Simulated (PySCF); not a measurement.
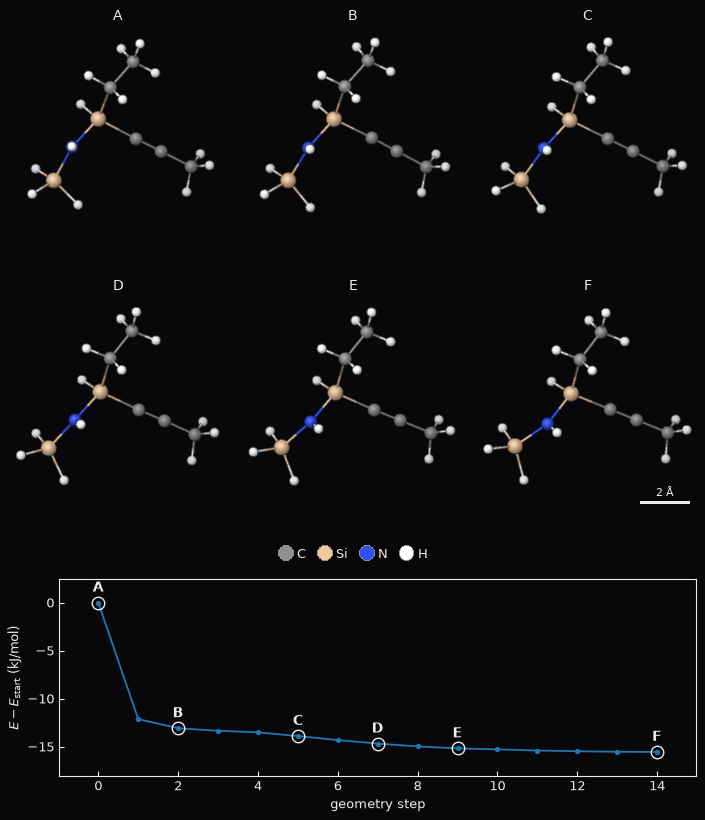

Frames of a relaxation of C$_{5}$H$_{13}$NSi$_{2}$, marked on the history of the run. A ball-and-stick model, seen at a tilt.

The start comes from GFN2-xTB.

Method: PBE0-D3(BJ)/def2-SVP geometry optimisation, gas phase (PySCF). 

**Describe the path.**

After 14 geometry steps the energy has fallen by 15.6 kJ/mol. The largest move after the best rigid fit is that of an H atom, 1.02 Å. Largest moves by element: H 1.02 Å, Si 0.42 Å, N 0.37 Å, C 0.31 Å. Some distances before and after: H–Si 1.464 → 1.497 Å, C–Si 1.901 → 1.879 Å, C–C 1.206 → 1.220 Å, C–Si 1.851 → 1.839 Å. Bond angles that change, for instance: N–Si–H 105.5° → 110.7°, H–Si–H 110.6° → 106.8°, Si–C–H 110.3° → 107.1°. Among other motions, groups turn about N–Si by about 40°, N–Si by about 35°. From step 0 to 2: an H atom moves most (0.17 Å), energy −13.1 kJ/mol. From step 2 to 5: an H atom moves most (0.20 Å), energy −0.81 kJ/mol. From step 5 to 7: H atoms move most (0.31 Å), energy −0.79 kJ/mol. From step 7 to 9: an H atom moves most (0.22 Å), energy −0.50 kJ/mol. From step 9 to 14: an H atom moves most (0.23 Å), energy −0.37 kJ/mol.

```json
{"step": "0", "E − E(0), kJ/mol": "0.00"}
{"step": "1", "E − E(0), kJ/mol": "-12.13"}
{"step": "2", "E − E(0), kJ/mol": "-13.08"}
{"step": "3", "E − E(0), kJ/mol": "-13.35"}
{"step": "4", "E − E(0), kJ/mol": "-13.51"}
{"step": "5", "E − E(0), kJ/mol": "-13.89"}
{"step": "6", "E − E(0), kJ/mol": "-14.32"}
{"step": "7", "E − E(0), kJ/mol": "-14.68"}
{"step": "8", "E − E(0), kJ/mol": "-14.97"}
{"step": "9", "E − E(0), kJ/mol": "-15.18"}
{"step": "10", "E − E(0), kJ/mol": "-15.28"}
{"step": "11", "E − E(0), kJ/mol": "-15.40"}
{"step": "12", "E − E(0), kJ/mol": "-15.48"}
{"step": "13", "E − E(0), kJ/mol": "-15.53"}
{"step": "14", "E − E(0), kJ/mol": "-15.55"}
```

Run time: the PBE0-D3(BJ)/def2-SVP geometry optimisation behind this (21 atoms in its input) took 13 min (wall time) on one thread of Intel Xeon Platinum 8488C, with a peak memory of 0.8 GiB. The host was shared, so the time is rough.
